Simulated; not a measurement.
# Run report: CH4BF, molecular dynamics (part 1 of 5)

- system: CH4BF
- method: RKS r2SCAN-D4/6-31G*

It belongs to a series of runs on one base structure; here: dynamics from the highest image of the converged band. Figures and captions count atoms from 1; the log counts them from 0 in places.

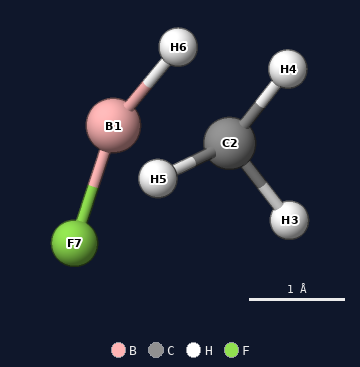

The input geometry (ball-and-stick view, seen at a tilt; atoms are numbered from 1 in the order of the input). Bond lengths as drawn: B–F 1.31 Å, B–H 1.22 Å and C–H 1.09 to 1.10 Å.

Input:
```yaml
crystal:
  periodic: [false, false, false]
  atoms:
    - { symbol: B, position_ang: [0.240674, -0.052534, -0.45916] }
    - { symbol: C, position_ang: [0.954762, -0.034957, 1.482856] }
    - { symbol: H, position_ang: [0.131876, -0.600037, 1.934867] }
    - { symbol: H, position_ang: [1.92235, -0.408241, 1.833769] }
    - { symbol: H, position_ang: [0.860346, 1.040926, 1.667216] }
    - { symbol: H, position_ang: [1.305672, -0.423422, -0.00626] }
    - { symbol: F, position_ang: [-0.92978, 0.478265, -0.222988] }
basis:
  gaussian: { orbitals: "6-31G*" }
hamiltonian:
  xc: r2scan
  dispersion: d4
md:
  timestep: 0.5
  n_steps: 200
  ensemble: nve
  temperature: 300.0
  initial_velocities: maxwell_boltzmann
  seed: 9179
```

Machine: 1 thread of Arm Neoverse V2, 24 GiB of memory available, shared host.

Command:
```bash
dft run input.yaml --threads 1 --pin off --max-ram 2048MiB --backend cpu --events-out ev --progress --plain --runs-dir out
```

The program's output:
```
Engine: dft, aarch64-unknown-linux-gnu
Functional definition: r2SCAN
  parameter k0 = 0.174
  parameter k1 = 0.065
  parameter a1 = 4.9479
  exchange = r2scan_x(k0 = k0, k1 = k1, a1 = a1)
  correlation = r2scan_c
616 factors; their error is unknown
mean field evaluation 1: about -4483.8177 eV, gradient 5.0e1 eV
mean field evaluation 2: about -4469.0420 eV, gradient 7.7e1 eV
mean field evaluation 4: about -4489.6447 eV, gradient 8.8e0 eV
mean field evaluation 8: about -4489.8655 eV, gradient 1.3e-1 eV
mean field evaluation 16: about -4489.8222 eV, gradient 4.3e-5 eV
mean field -4489.82224882 eV, -164.9979243333 hartree, gradient 4.9e-6 eV, S^2 0.000000; 0 other end points of the search recorded, 0 dependent functions left out
the calculation of the forces begins
reference -4489.82225436 eV, -164.9979245369 hartree; 12, 12 occupied and 41, 41 virtual orbitals, 616 factors
md step     0: t =     0.00 fs  T =   300.0 K  F+E_penalty+E_count = -4489.84075586 eV  E_kin = 0.193890 eV  conserved = -4489.64686586 eV  (27 SCF iters)
these checks for a lower state are left out or cut short: starts, cluster_reference, orbital_swaps, neighbouring_geometries, increment
616 factors; their error is unknown
mean field -4489.81881115 eV, -164.9977980013 hartree, gradient 1.9e-5 eV, S^2 0.000000; 0 other end points of the search recorded, 0 dependent functions left out
the calculation of the forces begins
reference -4489.81881669 eV, -164.9977982048 hartree; 12, 12 occupied and 41, 41 virtual orbitals, 616 factors
md step     1: t =     0.50 fs  T =   294.8 K  F+E_penalty+E_count = -4489.83733402 eV  E_kin = 0.190505 eV  conserved = -4489.64682862 eV  (32 SCF iters)
[... from here on the SCF iterations and repeated set-up lines of each step are left out, up to the last step ...]
md step     2: t =     1.00 fs  T =   280.3 K  F+E_penalty+E_count = -4489.82784497 eV  E_kin = 0.181135 eV  conserved = -4489.64670998 eV  (32 SCF iters)
md step     3: t =     1.50 fs  T =   259.4 K  F+E_penalty+E_count = -4489.81417645 eV  E_kin = 0.167641 eV  conserved = -4489.64653564 eV  (32 SCF iters)
md step     4: t =     2.00 fs  T =   236.3 K  F+E_penalty+E_count = -4489.79907611 eV  E_kin = 0.152727 eV  conserved = -4489.64634917 eV  (32 SCF iters)
md step     5: t =     2.50 fs  T =   215.5 K  F+E_penalty+E_count = -4489.78547261 eV  E_kin = 0.139274 eV  conserved = -4489.64619835 eV  (32 SCF iters)
md step     6: t =     3.00 fs  T =   200.6 K  F+E_penalty+E_count = -4489.77573979 eV  E_kin = 0.129623 eV  conserved = -4489.64611720 eV  (32 SCF iters)
md step     7: t =     3.50 fs  T =   193.5 K  F+E_penalty+E_count = -4489.77117442 eV  E_kin = 0.125062 eV  conserved = -4489.64611267 eV  (32 SCF iters)
md step     8: t =     4.00 fs  T =   194.5 K  F+E_penalty+E_count = -4489.77188725 eV  E_kin = 0.125725 eV  conserved = -4489.64616268 eV  (32 SCF iters)
md step     9: t =     4.50 fs  T =   202.6 K  F+E_penalty+E_count = -4489.77713687 eV  E_kin = 0.130910 eV  conserved = -4489.64622684 eV  (32 SCF iters)
md step    10: t =     5.00 fs  T =   216.1 K  F+E_penalty+E_count = -4489.78594934 eV  E_kin = 0.139687 eV  conserved = -4489.64626283 eV  (32 SCF iters)
md step    11: t =     5.50 fs  T =   234.5 K  F+E_penalty+E_count = -4489.79777015 eV  E_kin = 0.151528 eV  conserved = -4489.64624196 eV  (32 SCF iters)
md step    12: t =     6.00 fs  T =   258.0 K  F+E_penalty+E_count = -4489.81291811 eV  E_kin = 0.166762 eV  conserved = -4489.64615562 eV  (31 SCF iters)
md step    13: t =     6.50 fs  T =   288.9 K  F+E_penalty+E_count = -4489.83273364 eV  E_kin = 0.186720 eV  conserved = -4489.64601373 eV  (30 SCF iters)
md step    14: t =     7.00 fs  T =   330.5 K  F+E_penalty+E_count = -4489.85943968 eV  E_kin = 0.213601 eV  conserved = -4489.64583821 eV  (30 SCF iters)
md step    15: t =     7.50 fs  T =   387.1 K  F+E_penalty+E_count = -4489.89581000 eV  E_kin = 0.250153 eV  conserved = -4489.64565671 eV  (30 SCF iters)
md step    16: t =     8.00 fs  T =   463.0 K  F+E_penalty+E_count = -4489.94475844 eV  E_kin = 0.299264 eV  conserved = -4489.64549424 eV  (31 SCF iters)
md step    17: t =     8.50 fs  T =   562.6 K  F+E_penalty+E_count = -4490.00896121 eV  E_kin = 0.363590 eV  conserved = -4489.64537082 eV  (27 SCF iters)
md step    18: t =     9.00 fs  T =   688.9 K  F+E_penalty+E_count = -4490.09055330 eV  E_kin = 0.445240 eV  conserved = -4489.64531298 eV  (30 SCF iters)
md step    19: t =     9.50 fs  T =   843.8 K  F+E_penalty+E_count = -4490.19074501 eV  E_kin = 0.545363 eV  conserved = -4489.64538191 eV  (30 SCF iters)
md step    20: t =    10.00 fs  T =  1026.4 K  F+E_penalty+E_count = -4490.30903817 eV  E_kin = 0.663363 eV  conserved = -4489.64567494 eV  (29 SCF iters)
md step    21: t =    10.50 fs  T =  1230.9 K  F+E_penalty+E_count = -4490.44187908 eV  E_kin = 0.795521 eV  conserved = -4489.64635774 eV  (29 SCF iters, 3 dispersion substeps)
md step    22: t =    11.00 fs  T =  1443.1 K  F+E_penalty+E_count = -4490.58037399 eV  E_kin = 0.932685 eV  conserved = -4489.64768937 eV  (29 SCF iters, 3 dispersion substeps)
md step    23: t =    11.50 fs  T =  1635.5 K  F+E_penalty+E_count = -4490.70693822 eV  E_kin = 1.057014 eV  conserved = -4489.64992389 eV  (29 SCF iters, 3 dispersion substeps)
md step    24: t =    12.00 fs  T =  1763.2 K  F+E_penalty+E_count = -4490.79253612 eV  E_kin = 1.139552 eV  conserved = -4489.65298449 eV  (29 SCF iters, 3 dispersion substeps)
md step    25: t =    12.50 fs  T =  1770.1 K  F+E_penalty+E_count = -4490.79976576 eV  E_kin = 1.143999 eV  conserved = -4489.65576641 eV  (29 SCF iters, 3 dispersion substeps)
md step    26: t =    13.00 fs  T =  1618.0 K  F+E_penalty+E_count = -4490.70125768 eV  E_kin = 1.045714 eV  conserved = -4489.65554355 eV  (30 SCF iters, 3 dispersion substeps)
md step    27: t =    13.50 fs  T =  1344.9 K  F+E_penalty+E_count = -4490.51884770 eV  E_kin = 0.869222 eV  conserved = -4489.64962592 eV  (30 SCF iters, 3 dispersion substeps)
md step    28: t =    14.00 fs  T =  1104.9 K  F+E_penalty+E_count = -4490.35482019 eV  E_kin = 0.714069 eV  conserved = -4489.64075123 eV  (30 SCF iters, 3 dispersion substeps)
md step    29: t =    14.50 fs  T =  1091.0 K  F+E_penalty+E_count = -4490.34323858 eV  E_kin = 0.705144 eV  conserved = -4489.63809435 eV  (29 SCF iters, 3 dispersion substeps)
md step    30: t =    15.00 fs  T =  1357.7 K  F+E_penalty+E_count = -4490.52248484 eV  E_kin = 0.877493 eV  conserved = -4489.64499188 eV  (29 SCF iters, 3 dispersion substeps)
md step    31: t =    15.50 fs  T =  1760.8 K  F+E_penalty+E_count = -4490.79138514 eV  E_kin = 1.137992 eV  conserved = -4489.65339318 eV  (29 SCF iters, 3 dispersion substeps)
md step    32: t =    16.00 fs  T =  2104.9 K  F+E_penalty+E_count = -4491.01696587 eV  E_kin = 1.360423 eV  conserved = -4489.65654336 eV  (29 SCF iters, 3 dispersion substeps)
md step    33: t =    16.50 fs  T =  2289.8 K  F+E_penalty+E_count = -4491.13498661 eV  E_kin = 1.479903 eV  conserved = -4489.65508339 eV  (29 SCF iters, 3 dispersion substeps)
md step    34: t =    17.00 fs  T =  2319.7 K  F+E_penalty+E_count = -4491.15130557 eV  E_kin = 1.499194 eV  conserved = -4489.65211142 eV  (29 SCF iters, 3 dispersion substeps)
md step    35: t =    17.50 fs  T =  2245.2 K  F+E_penalty+E_count = -4491.10057571 eV  E_kin = 1.451077 eV  conserved = -4489.64949874 eV  (29 SCF iters, 3 dispersion substeps)
md step    36: t =    18.00 fs  T =  2118.9 K  F+E_penalty+E_count = -4491.01717243 eV  E_kin = 1.369439 eV  conserved = -4489.64773368 eV  (26 SCF iters, 3 dispersion substeps)
md step    37: t =    18.50 fs  T =  1978.8 K  F+E_penalty+E_count = -4490.92561146 eV  E_kin = 1.278914 eV  conserved = -4489.64669697 eV  (29 SCF iters, 3 dispersion substeps)
md step    38: t =    19.00 fs  T =  1848.5 K  F+E_penalty+E_count = -4490.84081534 eV  E_kin = 1.194673 eV  conserved = -4489.64614261 eV  (30 SCF iters, 3 dispersion substeps)
md step    39: t =    19.50 fs  T =  1740.8 K  F+E_penalty+E_count = -4490.77096419 eV  E_kin = 1.125100 eV  conserved = -4489.64586397 eV  (30 SCF iters, 3 dispersion substeps)
md step    40: t =    20.00 fs  T =  1662.6 K  F+E_penalty+E_count = -4490.72024187 eV  E_kin = 1.074524 eV  conserved = -4489.64571810 eV  (30 SCF iters, 3 dispersion substeps)
md step    41: t =    20.50 fs  T =  1617.4 K  F+E_penalty+E_count = -4490.69092460 eV  E_kin = 1.045309 eV  conserved = -4489.64561512 eV  (30 SCF iters, 3 dispersion substeps)
md step    42: t =    21.00 fs  T =  1607.9 K  F+E_penalty+E_count = -4490.68466788 eV  E_kin = 1.039169 eV  conserved = -4489.64549914 eV  (30 SCF iters, 3 dispersion substeps)
md step    43: t =    21.50 fs  T =  1636.9 K  F+E_penalty+E_count = -4490.70329122 eV  E_kin = 1.057943 eV  conserved = -4489.64534789 eV  (30 SCF iters, 3 dispersion substeps)
md step    44: t =    22.00 fs  T =  1708.1 K  F+E_penalty+E_count = -4490.74915762 eV  E_kin = 1.103977 eV  conserved = -4489.64518064 eV  (31 SCF iters, 3 dispersion substeps)
md step    45: t =    22.50 fs  T =  1825.6 K  F+E_penalty+E_count = -4490.82493776 eV  E_kin = 1.179866 eV  conserved = -4489.64507170 eV  (30 SCF iters, 3 dispersion substeps)
md step    46: t =    23.00 fs  T =  1991.9 K  F+E_penalty+E_count = -4490.93254097 eV  E_kin = 1.287367 eV  conserved = -4489.64517410 eV  (29 SCF iters, 3 dispersion substeps)
md step    47: t =    23.50 fs  T =  2205.0 K  F+E_penalty+E_count = -4491.07082936 eV  E_kin = 1.425083 eV  conserved = -4489.64574664 eV  (29 SCF iters, 3 dispersion substeps)
md step    48: t =    24.00 fs  T =  2451.8 K  F+E_penalty+E_count = -4491.23178717 eV  E_kin = 1.584627 eV  conserved = -4489.64715989 eV  (29 SCF iters, 3 dispersion substeps)
md step    49: t =    24.50 fs  T =  2700.9 K  F+E_penalty+E_count = -4491.39543897 eV  E_kin = 1.745601 eV  conserved = -4489.64983810 eV  (29 SCF iters, 3 dispersion substeps)
md step    50: t =    25.00 fs  T =  2894.7 K  F+E_penalty+E_count = -4491.52477771 eV  E_kin = 1.870861 eV  conserved = -4489.65391622 eV  (29 SCF iters, 3 dispersion substeps)
md step    51: t =    25.50 fs  T =  2952.0 K  F+E_penalty+E_count = -4491.56617924 eV  E_kin = 1.907896 eV  conserved = -4489.65828283 eV  (28 SCF iters, 3 dispersion substeps)
md step    52: t =    26.00 fs  T =  2800.1 K  F+E_penalty+E_count = -4491.46916090 eV  E_kin = 1.809700 eV  conserved = -4489.65946089 eV  (28 SCF iters, 3 dispersion substeps)
md step    53: t =    26.50 fs  T =  2454.1 K  F+E_penalty+E_count = -4491.23886927 eV  E_kin = 1.586113 eV  conserved = -4489.65275616 eV  (28 SCF iters, 3 dispersion substeps)
md step    54: t =    27.00 fs  T =  2094.8 K  F+E_penalty+E_count = -4490.99408970 eV  E_kin = 1.353871 eV  conserved = -4489.64021865 eV  (26 SCF iters, 3 dispersion substeps)
md step    55: t =    27.50 fs  T =  1990.7 K  F+E_penalty+E_count = -4490.92191197 eV  E_kin = 1.286567 eV  conserved = -4489.63534525 eV  (28 SCF iters, 3 dispersion substeps)
md step    56: t =    28.00 fs  T =  2238.1 K  F+E_penalty+E_count = -4491.09120976 eV  E_kin = 1.446496 eV  conserved = -4489.64471374 eV  (28 SCF iters, 3 dispersion substeps)
md step    57: t =    28.50 fs  T =  2648.9 K  F+E_penalty+E_count = -4491.36815116 eV  E_kin = 1.711952 eV  conserved = -4489.65619899 eV  (28 SCF iters, 3 dispersion substeps)
md step    58: t =    29.00 fs  T =  2962.8 K  F+E_penalty+E_count = -4491.57457438 eV  E_kin = 1.914849 eV  conserved = -4489.65972544 eV  (28 SCF iters, 3 dispersion substeps)
md step    59: t =    29.50 fs  T =  3062.3 K  F+E_penalty+E_count = -4491.63615980 eV  E_kin = 1.979187 eV  conserved = -4489.65697308 eV  (27 SCF iters, 3 dispersion substeps)
md step    60: t =    30.00 fs  T =  2973.8 K  F+E_penalty+E_count = -4491.57461333 eV  E_kin = 1.921943 eV  conserved = -4489.65266987 eV  (28 SCF iters, 3 dispersion substeps)
md step    61: t =    30.50 fs  T =  2776.4 K  F+E_penalty+E_count = -4491.44363565 eV  E_kin = 1.794385 eV  conserved = -4489.64925046 eV  (28 SCF iters, 3 dispersion substeps)
md step    62: t =    31.00 fs  T =  2542.2 K  F+E_penalty+E_count = -4491.29017091 eV  E_kin = 1.643044 eV  conserved = -4489.64712681 eV  (29 SCF iters, 3 dispersion substeps)
md step    63: t =    31.50 fs  T =  2319.3 K  F+E_penalty+E_count = -4491.14490104 eV  E_kin = 1.498944 eV  conserved = -4489.64595671 eV  (28 SCF iters, 3 dispersion substeps)
md step    64: t =    32.00 fs  T =  2135.3 K  F+E_penalty+E_count = -4491.02534919 eV  E_kin = 1.380018 eV  conserved = -4489.64533144 eV  (29 SCF iters, 3 dispersion substeps)
md step    65: t =    32.50 fs  T =  2005.5 K  F+E_penalty+E_count = -4490.94111511 eV  E_kin = 1.296143 eV  conserved = -4489.64497168 eV  (28 SCF iters, 3 dispersion substeps)
md step    66: t =    33.00 fs  T =  1938.8 K  F+E_penalty+E_count = -4490.89779785 eV  E_kin = 1.253055 eV  conserved = -4489.64474250 eV  (28 SCF iters, 3 dispersion substeps)
md step    67: t =    33.50 fs  T =  1940.8 K  F+E_penalty+E_count = -4490.89898772 eV  E_kin = 1.254369 eV  conserved = -4489.64461844 eV  (28 SCF iters, 3 dispersion substeps)
md step    68: t =    34.00 fs  T =  2014.5 K  F+E_penalty+E_count = -4490.94662516 eV  E_kin = 1.301985 eV  conserved = -4489.64464061 eV  (28 SCF iters, 3 dispersion substeps)
md step    69: t =    34.50 fs  T =  2159.1 K  F+E_penalty+E_count = -4491.04031275 eV  E_kin = 1.395398 eV  conserved = -4489.64491501 eV  (29 SCF iters, 3 dispersion substeps)
md step    70: t =    35.00 fs  T =  2367.5 K  F+E_penalty+E_count = -4491.17571405 eV  E_kin = 1.530089 eV  conserved = -4489.64562508 eV  (29 SCF iters, 3 dispersion substeps)
md step    71: t =    35.50 fs  T =  2622.3 K  F+E_penalty+E_count = -4491.34183470 eV  E_kin = 1.694787 eV  conserved = -4489.64704751 eV  (29 SCF iters, 3 dispersion substeps)
md step    72: t =    36.00 fs  T =  2889.8 K  F+E_penalty+E_count = -4491.51718679 eV  E_kin = 1.867656 eV  conserved = -4489.64953069 eV  (28 SCF iters, 3 dispersion substeps)
md step    73: t =    36.50 fs  T =  3113.5 K  F+E_penalty+E_count = -4491.66555364 eV  E_kin = 2.012227 eV  conserved = -4489.65332638 eV  (25 SCF iters, 3 dispersion substeps)
md step    74: t =    37.00 fs  T =  3212.9 K  F+E_penalty+E_count = -4491.73444795 eV  E_kin = 2.076500 eV  conserved = -4489.65794749 eV  (28 SCF iters, 3 dispersion substeps)
md step    75: t =    37.50 fs  T =  3102.7 K  F+E_penalty+E_count = -4491.66616478 eV  E_kin = 2.005261 eV  conserved = -4489.66090353 eV  (28 SCF iters, 3 dispersion substeps)
md step    76: t =    38.00 fs  T =  2755.6 K  F+E_penalty+E_count = -4491.43821481 eV  E_kin = 1.780945 eV  conserved = -4489.65727012 eV  (28 SCF iters, 3 dispersion substeps)
md step    77: t =    38.50 fs  T =  2299.1 K  F+E_penalty+E_count = -4491.13088007 eV  E_kin = 1.485887 eV  conserved = -4489.64499293 eV  (28 SCF iters, 3 dispersion substeps)
md step    78: t =    39.00 fs  T =  2018.2 K  F+E_penalty+E_count = -4490.93878975 eV  E_kin = 1.304341 eV  conserved = -4489.63444832 eV  (28 SCF iters, 3 dispersion substeps)
md step    79: t =    39.50 fs  T =  2128.8 K  F+E_penalty+E_count = -4491.01489743 eV  E_kin = 1.375830 eV  conserved = -4489.63906781 eV  (28 SCF iters, 3 dispersion substeps)
md step    80: t =    40.00 fs  T =  2538.8 K  F+E_penalty+E_count = -4491.29323700 eV  E_kin = 1.640825 eV  conserved = -4489.65241194 eV  (28 SCF iters, 3 dispersion substeps)
md step    81: t =    40.50 fs  T =  2959.0 K  F+E_penalty+E_count = -4491.57231460 eV  E_kin = 1.912401 eV  conserved = -4489.65991402 eV  (27 SCF iters, 3 dispersion substeps)
md step    82: t =    41.00 fs  T =  3185.6 K  F+E_penalty+E_count = -4491.71799553 eV  E_kin = 2.058822 eV  conserved = -4489.65917363 eV  (28 SCF iters, 3 dispersion substeps)
md step    83: t =    41.50 fs  T =  3189.3 K  F+E_penalty+E_count = -4491.71629195 eV  E_kin = 2.061248 eV  conserved = -4489.65504399 eV  (28 SCF iters, 3 dispersion substeps)
md step    84: t =    42.00 fs  T =  3036.3 K  F+E_penalty+E_count = -4491.61342772 eV  E_kin = 1.962329 eV  conserved = -4489.65109846 eV  (28 SCF iters, 3 dispersion substeps)
md step    85: t =    42.50 fs  T =  2805.7 K  F+E_penalty+E_count = -4491.46167512 eV  E_kin = 1.813301 eV  conserved = -4489.64837372 eV  (28 SCF iters, 3 dispersion substeps)
md step    86: t =    43.00 fs  T =  2557.7 K  F+E_penalty+E_count = -4491.29976158 eV  E_kin = 1.653046 eV  conserved = -4489.64671575 eV  (28 SCF iters, 3 dispersion substeps)
md step    87: t =    43.50 fs  T =  2331.2 K  F+E_penalty+E_count = -4491.15240628 eV  E_kin = 1.506679 eV  conserved = -4489.64572711 eV  (28 SCF iters, 3 dispersion substeps)
md step    88: t =    44.00 fs  T =  2150.4 K  F+E_penalty+E_count = -4491.03488795 eV  E_kin = 1.389784 eV  conserved = -4489.64510393 eV  (28 SCF iters, 3 dispersion substeps)
md step    89: t =    44.50 fs  T =  2030.6 K  F+E_penalty+E_count = -4490.95705901 eV  E_kin = 1.312377 eV  conserved = -4489.64468168 eV  (28 SCF iters, 3 dispersion substeps)
md step    90: t =    45.00 fs  T =  1982.5 K  F+E_penalty+E_count = -4490.92567485 eV  E_kin = 1.281265 eV  conserved = -4489.64441009 eV  (29 SCF iters, 3 dispersion substeps)
md step    91: t =    45.50 fs  T =  2012.6 K  F+E_penalty+E_count = -4490.94508793 eV  E_kin = 1.300769 eV  conserved = -4489.64431902 eV  (26 SCF iters, 3 dispersion substeps)
md step    92: t =    46.00 fs  T =  2123.2 K  F+E_penalty+E_count = -4491.01672831 eV  E_kin = 1.372222 eV  conserved = -4489.64450660 eV  (29 SCF iters, 3 dispersion substeps)
md step    93: t =    46.50 fs  T =  2309.2 K  F+E_penalty+E_count = -4491.13760905 eV  E_kin = 1.492463 eV  conserved = -4489.64514578 eV  (29 SCF iters, 3 dispersion substeps)
md step    94: t =    47.00 fs  T =  2554.9 K  F+E_penalty+E_count = -4491.29775504 eV  E_kin = 1.651253 eV  conserved = -4489.64650191 eV  (28 SCF iters, 3 dispersion substeps)
md step    95: t =    47.50 fs  T =  2827.8 K  F+E_penalty+E_count = -4491.47649610 eV  E_kin = 1.827586 eV  conserved = -4489.64891038 eV  (29 SCF iters, 3 dispersion substeps)
md step    96: t =    48.00 fs  T =  3072.5 K  F+E_penalty+E_count = -4491.63833605 eV  E_kin = 1.985729 eV  conserved = -4489.65260710 eV  (28 SCF iters, 3 dispersion substeps)
md step    97: t =    48.50 fs  T =  3209.3 K  F+E_penalty+E_count = -4491.73135713 eV  E_kin = 2.074199 eV  conserved = -4489.65715823 eV  (28 SCF iters, 3 dispersion substeps)
md step    98: t =    49.00 fs  T =  3151.3 K  F+E_penalty+E_count = -4491.69698177 eV  E_kin = 2.036658 eV  conserved = -4489.66032347 eV  (28 SCF iters, 3 dispersion substeps)
md step    99: t =    49.50 fs  T =  2860.4 K  F+E_penalty+E_count = -4491.50626806 eV  E_kin = 1.848679 eV  conserved = -4489.65758905 eV  (28 SCF iters, 3 dispersion substeps)
md step   100: t =    50.00 fs  T =  2438.1 K  F+E_penalty+E_count = -4491.22235529 eV  E_kin = 1.575732 eV  conserved = -4489.64662341 eV  (28 SCF iters, 3 dispersion substeps)
md step   101: t =    50.50 fs  T =  2139.3 K  F+E_penalty+E_count = -4491.01866371 eV  E_kin = 1.382600 eV  conserved = -4489.63606325 eV  (29 SCF iters, 3 dispersion substeps)
md step   102: t =    51.00 fs  T =  2180.5 K  F+E_penalty+E_count = -4491.04803109 eV  E_kin = 1.409239 eV  conserved = -4489.63879218 eV  (29 SCF iters, 3 dispersion substeps)
md step   103: t =    51.50 fs  T =  2509.4 K  F+E_penalty+E_count = -4491.27252047 eV  E_kin = 1.621828 eV  conserved = -4489.65069215 eV  (29 SCF iters, 3 dispersion substeps)
md step   104: t =    52.00 fs  T =  2874.6 K  F+E_penalty+E_count = -4491.51608470 eV  E_kin = 1.857831 eV  conserved = -4489.65825418 eV  (28 SCF iters, 3 dispersion substeps)
md step   105: t =    52.50 fs  T =  3080.7 K  F+E_penalty+E_count = -4491.64923818 eV  E_kin = 1.991073 eV  conserved = -4489.65816518 eV  (28 SCF iters, 3 dispersion substeps)
md step   106: t =    53.00 fs  T =  3089.4 K  F+E_penalty+E_count = -4491.65130684 eV  E_kin = 1.996690 eV  conserved = -4489.65461658 eV  (29 SCF iters, 3 dispersion substeps)
```

Time and hardware: the r2SCAN-D4/6-31G* dynamics run behind this (7 atoms in its input) needed 5.7 min on one thread of Arm Neoverse V2. The machine was shared, so the time is rough. The program was a development build.
